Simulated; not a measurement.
# CH4BNO: molecular dynamics, part 2 of 2

Purpose: to follow the molecule's vibrations and see whether its bonds hold. The start is relaxed first. Runs: 40 steps of 2 fs under a Langevin thermostat at 300 K; 150 steps of 0.5 fs under a Langevin thermostat at 500 K. SMILES of the start: OC1BN1.

RKS B3LYP/def2-SVP. Earlier steps stand in the parts before.

## (5) Snapshots as a file

Positions (Å) and forces (eV/Å):

```xyz
8
time_fs=10.0 T=144 dE=0.1751
O    -0.372    1.050   -1.122   -0.038    0.107   -0.332
C     0.004    0.536    0.101   -0.748   -0.602    0.449
B     1.061   -0.599    0.165   -1.999    0.368    0.411
N    -0.257   -0.946    0.347    2.327    1.695   -0.651
H    -1.290    1.356   -1.104    0.007   -0.025    0.135
H    -0.243    1.206    0.960    0.134   -0.321   -0.279
H     2.151   -0.921    0.244    1.429   -0.633   -0.073
H    -0.910   -1.608    0.682   -1.112   -0.589    0.339
8
time_fs=20.0 T=238 dE=0.1545
O    -0.375    1.041   -1.165    0.329   -0.223    0.273
C    -0.017    0.557    0.087    0.181   -0.962    0.651
B     1.046   -0.595    0.233   -0.720    0.977   -0.209
N    -0.244   -0.910    0.404   -0.118    1.267   -0.381
H    -1.291    1.325   -1.160   -0.419    0.109    0.072
H    -0.243    1.207    0.969    0.034   -0.041   -0.648
H     2.109   -1.003    0.285    1.472   -0.554    0.036
H    -0.964   -1.423    0.858   -0.758   -0.573    0.205
8
time_fs=30.0 T=259 dE=0.1170
O    -0.367    1.003   -1.190   -0.197   -0.552    0.049
C    -0.038    0.512    0.093    0.628    1.731   -0.325
B     1.071   -0.578    0.306   -1.197   -0.328   -0.070
N    -0.277   -0.825    0.472   -0.138   -0.899    0.374
H    -1.277    1.337   -1.157    0.141   -0.040   -0.038
H    -0.265    1.308    0.828    0.108   -0.170    0.293
H     2.112   -1.151    0.344    0.178    0.181    0.049
H    -1.099   -1.314    0.849    0.478    0.078   -0.333
8
time_fs=40.0 T=340 dE=0.1124
O    -0.357    0.932   -1.207   -0.768    0.590   -0.282
C     0.012    0.567    0.063    0.691    0.176    1.417
B     1.030   -0.588    0.355    1.522   -0.459   -0.252
N    -0.287   -0.766    0.551   -1.524   -1.094   -0.079
H    -1.176    1.461   -1.111    0.473   -0.336   -0.328
H    -0.120    1.330    0.859   -0.213    0.207   -0.498
H     2.139   -1.139    0.402   -0.897    0.445   -0.074
H    -1.141   -1.344    0.638    0.716    0.471    0.095
8
time_fs=50.0 T=182 dE=0.3197
O    -0.362    0.868   -1.234    0.991   -0.154    0.335
C     0.108    0.650    0.081   -1.482   -0.856   -0.382
B     1.014   -0.574    0.364    0.663   -0.424   -0.002
N    -0.330   -0.753    0.607    0.576    0.837   -0.437
H    -1.012    1.568   -1.200   -0.332    0.311   -0.010
H    -0.047    1.555    0.713   -0.103   -0.684    0.119
H     2.159   -1.067    0.339   -1.109    0.199    0.003
H    -1.163   -1.358    0.452    0.796    0.772    0.375
8
time_fs=60.0 T=308 dE=0.1888
O    -0.339    0.814   -1.268    0.472    0.490    0.351
C     0.117    0.654    0.063   -1.363   -0.410   -0.118
B     1.002   -0.567    0.394    2.077    0.095   -0.619
N    -0.300   -0.665    0.624   -1.269   -0.122    0.265
H    -0.852    1.633   -1.318    0.057   -0.154   -0.005
H    -0.076    1.523    0.721    0.007   -0.142   -0.227
H     2.050   -1.122    0.263   -0.021   -0.177    0.156
H    -1.106   -1.289    0.549    0.040    0.419    0.198
8
time_fs=70.0 T=240 dE=0.2385
O    -0.285    0.788   -1.308   -0.586    0.219   -0.826
C     0.024    0.620    0.028    1.641    1.347    0.544
B     1.086   -0.536    0.388   -2.751    0.663    0.093
N    -0.287   -0.582    0.647    1.091   -1.393    0.172
H    -0.742    1.634   -1.431    0.052   -0.233    0.036
H    -0.163    1.533    0.633    0.186   -0.054   -0.201
H     1.993   -1.266    0.311    0.732   -0.214    0.105
H    -1.151   -1.074    0.807   -0.365   -0.334    0.077
8
time_fs=80.0 T=323 dE=0.1797
O    -0.260    0.775   -1.391   -0.469   -0.023    0.404
C     0.035    0.643   -0.005    1.146    0.837   -0.741
B     1.039   -0.496    0.388    0.145    0.102    0.135
N    -0.275   -0.561    0.682   -0.644    0.278   -0.282
H    -0.726    1.620   -1.481   -0.036   -0.261   -0.182
H    -0.163    1.611    0.492    0.233   -0.236    0.322
H     2.007   -1.175    0.422    0.359    0.043    0.031
H    -1.155   -0.922    0.973   -0.735   -0.741    0.313
```

Reading of run 1. Against a set 300 K the second half averages 265 K with a spread of 67 K. A step of 2 fs is long for atoms as light as 1 u, and this run prints no conserved energy by which to check it. No bond forms or breaks.

## (6) Run 2

150 steps of 0.5 fs under a Langevin thermostat at 500 K, from the relaxed start.

File input.yaml:

```yaml
crystal:
  periodic: [false, false, false]
  atoms:
    - { symbol: O, position_ang: [-0.356884, 1.073662, -1.098448] }
    - { symbol: C, position_ang: [-0.005492, 0.499045, 0.125177] }
    - { symbol: B, position_ang: [1.073759, -0.630701, 0.159884] }
    - { symbol: "N", position_ang: [-0.239899, -0.931577, 0.303419] }
    - { symbol: H, position_ang: [-1.2577, 1.420867, -1.034448] }
    - { symbol: H, position_ang: [-0.255545, 1.135879, 0.990975] }
    - { symbol: H, position_ang: [2.177255, -1.080729, 0.100934] }
    - { symbol: H, position_ang: [-1.043294, -1.543545, 0.396707] }
basis:
  gaussian: { orbitals: def2-SVP }
hamiltonian:
  xc: b3lyp
md:
  timestep: 0.5
  n_steps: 150
  ensemble: nvt_langevin
  temperature: 500.0
  initial_velocities: maxwell_boltzmann
  seed: 343756
  friction: 0.02
scf:
  lower_state_search: "off"
```

Command:

```bash
$ dft run input.yaml --threads 1 --pin off --max-ram 2048MiB --backend cpu --events-out ev --progress --plain --runs-dir out
```

Output (excerpt; [...] marks lines left out):

```text
Warning: RAYON_NUM_THREADS=1 ignored (pool sized by the plan → 1); use --threads N
[...]
Functional definition: B3LYP
[...]
850 factors; integrals over basis functions are off by at most 2.9e-4 eV
[...]
mean field -5310.57115672 eV, -195.1598903750 hartree, gradient 1.5e-6 eV, S^2 0.000000; 0 other end points of the search recorded, 0 dependent functions left out
[...]
reference -5310.57137363 eV, -195.1598983464 hartree; 15, 15 occupied and 61, 61 virtual orbitals, 850 factors
md step     0: t =     0.00 fs  T =   437.5 K  F+E_penalty+E_count = -5310.57115672 eV  E_kin = 0.452410 eV  (15 SCF iters)
[...]
md step    18: t =     9.00 fs  T =   183.5 K  F+E_penalty+E_count = -5310.40597432 eV  E_kin = 0.189783 eV  (21 SCF iters)
[...]
md step    36: t =    18.00 fs  T =   366.6 K  F+E_penalty+E_count = -5310.49735880 eV  E_kin = 0.379098 eV  (21 SCF iters)
[...]
md step    54: t =    27.00 fs  T =   266.6 K  F+E_penalty+E_count = -5310.45154395 eV  E_kin = 0.275668 eV  (19 SCF iters)
[...]
md step    72: t =    36.00 fs  T =   261.8 K  F+E_penalty+E_count = -5310.40894011 eV  E_kin = 0.270722 eV  (19 SCF iters)
md step    73: t =    36.50 fs  T =   283.1 K  F+E_penalty+E_count = -5310.41942540 eV  E_kin = 0.292724 eV  (19 SCF iters)
md step    74: t =    37.00 fs  T =   277.1 K  F+E_penalty+E_count = -5310.42531656 eV  E_kin = 0.286506 eV  (19 SCF iters)
```

## (7) The output, continued: dynamics from the start

Output, continued (excerpt; [...] marks lines left out):

```text
md step    75: t =    37.50 fs  T =   276.5 K  F+E_penalty+E_count = -5310.42465269 eV  E_kin = 0.285875 eV  (19 SCF iters)
[...]
md step    94: t =    47.00 fs  T =   301.7 K  F+E_penalty+E_count = -5310.32025613 eV  E_kin = 0.312013 eV  (20 SCF iters)
[...]
md step   113: t =    56.50 fs  T =   346.5 K  F+E_penalty+E_count = -5310.25812654 eV  E_kin = 0.358319 eV  (20 SCF iters)
[...]
md step   132: t =    66.00 fs  T =   300.3 K  F+E_penalty+E_count = -5310.34461092 eV  E_kin = 0.310507 eV  (20 SCF iters)
[...]
md step   149: t =    74.50 fs  T =   238.7 K  F+E_penalty+E_count = -5310.35112040 eV  E_kin = 0.246854 eV  (19 SCF iters)
[...]
md step   150: t =    75.00 fs  T =   261.3 K  F+E_penalty+E_count = -5310.36297347 eV  E_kin = 0.270226 eV  (19 SCF iters)
Total energy: -5310.36318825 eV, -195.1522476746 hartree
Atom 0 at    -0.387257     1.016753    -1.013042 Å, force     0.193104     0.181163    -1.930428 eV/Å
Atom 1 at    -0.051085     0.573114     0.208435 Å, force     1.038718    -1.464015     0.876057 eV/Å
Atom 2 at     0.760634    -0.763076     0.440580 Å, force    -1.307636    -0.368916    -0.350973 eV/Å
Atom 3 at    -0.609197    -0.704069     0.616567 Å, force     0.879323    -0.353725     0.824508 eV/Å
Atom 4 at    -1.078525     1.651651    -0.886087 Å, force    -0.820505     0.754666    -0.217894 eV/Å
Atom 5 at     0.020909     1.378449     0.917144 Å, force    -0.132617     0.589991     1.014560 eV/Å
Atom 6 at     1.623865    -1.602239     0.451013 Å, force     0.079006     0.405737     0.066673 eV/Å
Atom 7 at    -1.438629    -1.076313     1.083497 Å, force     0.070606     0.255098    -0.282503 eV/Å
Dipole moment:    -0.398659     0.136014     0.343544 e Å
Checks for a lower state left out: stability, starts, cluster_reference, orbital_swaps, neighbouring_geometries, increment
```

Wall time 14 min (1 thread of Intel Xeon at 2.50GHz (Skylake/Cascade Lake), shared host); peak memory 0.13 GiB.

## (8) What the atoms did

The trajectory, every 8 steps (energies from step 0):

```csv
time (fs),T (K),potential energy change (meV/atom)
0.0,438,0.0
4.0,254,14.5
8.0,183,18.4
12.0,248,18.4
16.0,279,17.8
20.0,268,15.2
24.0,241,16.1
28.0,233,17.7
32.0,311,17.0
36.0,262,20.3
40.0,322,26.9
44.0,262,31.8
48.0,320,32.7
52.0,345,31.9
56.0,358,37.7
60.0,263,38.5
64.0,351,25.4
68.0,305,29.6
72.0,316,32.4
75.0,261,26.0
```

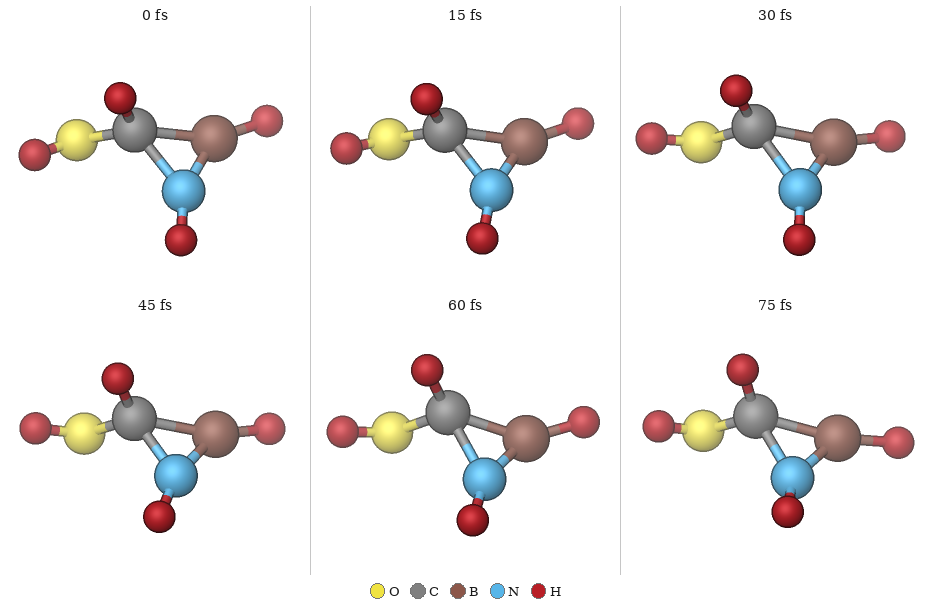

The system at six times, viewed from a chosen angle. Sticks join atoms within a bonding distance in each frame.

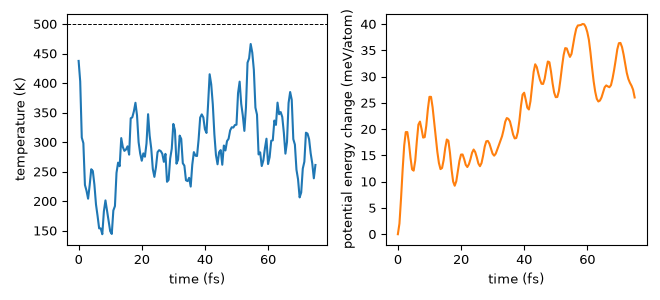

Time series of the run, each on its own scale. The dashed line is the set temperature.

## (9) Snapshots as a file

Extended XYZ, with forces in eV/Å:

```xyz
8
time_fs=9.5 T=165 dE=0.1903
O    -0.311    1.068   -1.131   -1.358    0.124    0.898
C    -0.006    0.472    0.135   -0.449    1.596   -0.451
B     1.047   -0.665    0.161   -1.906    0.553    0.568
N    -0.290   -0.893    0.360   -0.014   -1.582   -0.505
H    -1.215    1.475   -1.013    1.248   -0.503   -0.426
H    -0.379    1.109    0.956    0.544    0.297    0.057
H     2.090   -1.107    0.086    1.462   -0.708   -0.120
H    -1.141   -1.468    0.402    0.472    0.222   -0.020
8
time_fs=19.0 T=300 dE=0.0958
O    -0.308    1.008   -1.111   -1.671    1.185   -0.652
C    -0.043    0.502    0.136    0.925   -0.756    0.852
B     0.978   -0.707    0.232    0.300    0.597   -0.174
N    -0.345   -0.918    0.403   -0.647    0.558   -0.081
H    -1.151    1.552   -1.078    1.290   -0.927   -0.099
H    -0.252    1.212    0.959    0.006   -0.200   -0.025
H     2.089   -1.154    0.101   -0.320   -0.109    0.154
H    -1.231   -1.402    0.483    0.117   -0.347    0.025
8
time_fs=28.0 T=233 dE=0.1415
O    -0.340    0.958   -1.113   -0.850    1.191    0.189
C    -0.036    0.521    0.181   -0.449   -0.890   -0.092
B     0.923   -0.708    0.284    0.717   -0.775   -0.183
N    -0.405   -0.920    0.467    0.508    0.809    0.113
H    -1.075    1.633   -1.123    0.980   -1.055    0.259
H    -0.233    1.238    1.008   -0.023   -0.172   -0.410
H     1.991   -1.328    0.149   -0.787    0.644    0.193
H    -1.206   -1.535    0.579   -0.096    0.249   -0.069
8
time_fs=37.5 T=276 dE=0.1465
O    -0.348    0.911   -1.081   -0.532    0.766   -0.680
C    -0.050    0.494    0.209    0.015    1.518    0.151
B     0.886   -0.727    0.309    1.910   -0.895   -0.061
N    -0.418   -0.836    0.533   -1.928   -1.216    0.739
H    -1.000    1.636   -1.060    0.255   -0.401    0.020
H    -0.236    1.316    0.953    0.243   -0.625   -0.162
H     1.836   -1.465    0.174   -0.070    0.512    0.087
H    -1.256   -1.408    0.655    0.107    0.341   -0.093
8
time_fs=47.0 T=302 dE=0.2509
O    -0.330    0.900   -1.082    0.526   -0.282   -0.030
C    -0.060    0.500    0.225    1.601    0.898    0.965
B     0.887   -0.764    0.335   -2.003    0.642    0.501
N    -0.482   -0.792    0.598    0.170   -0.712   -0.031
H    -1.008    1.550   -1.029   -1.127    1.016   -0.238
H    -0.169    1.300    1.045    0.148   -0.646   -1.227
H     1.893   -1.365    0.225    0.246   -0.316    0.044
H    -1.451   -1.076    0.747    0.438   -0.600    0.016
8
time_fs=56.0 T=358 dE=0.3020
O    -0.354    0.943   -1.081    2.382   -1.422    0.679
C     0.040    0.547    0.259   -1.765   -0.460   -2.253
B     0.808   -0.782    0.379    1.483    0.048    0.520
N    -0.519   -0.813    0.570    0.040    1.333    0.391
H    -1.049    1.564   -1.086   -1.475    1.296    0.395
H    -0.098    1.372    0.961    0.074   -0.089    0.464
H     1.891   -1.309    0.506   -0.494   -0.216   -0.277
H    -1.465   -1.074    0.778   -0.244   -0.491    0.081
8
time_fs=65.5 T=280 dE=0.2237
O    -0.374    0.982   -1.039    1.897   -0.403   -0.393
C     0.021    0.567    0.223   -0.986   -1.227   -0.539
B     0.774   -0.790    0.415    0.369   -0.050    0.362
N    -0.578   -0.743    0.571    1.514   -0.624    0.405
H    -1.111    1.545   -0.940   -1.531    1.175    0.096
H    -0.028    1.319    1.003   -0.016    0.591    0.325
H     1.798   -1.433    0.618   -0.656    0.250   -0.356
H    -1.367   -1.246    0.941   -0.591    0.289    0.101
8
time_fs=75.0 T=261 dE=0.2082
O    -0.387    1.017   -1.013    0.193    0.181   -1.930
C    -0.051    0.573    0.208    1.039   -1.464    0.876
B     0.761   -0.763    0.441   -1.308   -0.369   -0.351
N    -0.609   -0.704    0.617    0.879   -0.354    0.825
H    -1.079    1.652   -0.886   -0.821    0.755   -0.218
H     0.021    1.378    0.917   -0.133    0.590    1.015
H     1.624   -1.602    0.451    0.079    0.406    0.067
H    -1.439   -1.076    1.083    0.071    0.255   -0.282
```

Reading of run 2. Against a set 500 K the second half averages 320 K with a spread of 54 K; 31 meV/atom has gone into potential energy, and a thermostat that acts over some 50 fs has not made it up in 75 fs. The bonding pattern survives the run.

## (10) Results

This closing draws on all 2 parts.

```
                               quantity                                    value
                relaxation of the start                  9 moves, 1.111 eV lower
                          run 1: length                         40 steps of 2 fs
run 1: temperature, first and last step                            262 and 323 K
        run 1: temperature, second half            mean 265 K, from 160 to 372 K
   run 1: potential energy, second half  +28 meV/atom from this run's first step
          run 1: bonds formed or broken                                        0
                          run 2: length                      150 steps of 0.5 fs
run 2: temperature, first and last step                            438 and 261 K
        run 2: temperature, second half            mean 320 K, from 206 to 466 K
   run 2: potential energy, second half  +31 meV/atom from this run's first step
          run 2: bonds formed or broken                                        0
```

What this shows: Mean temperatures of the second halves: 265 K, 320 K. No bond formed or broke in any run. A run of 75 fs with 8 atoms shows the motion but fixes no equilibrium value. The nuclei move classically, without zero-point motion, which matters most for hydrogen.
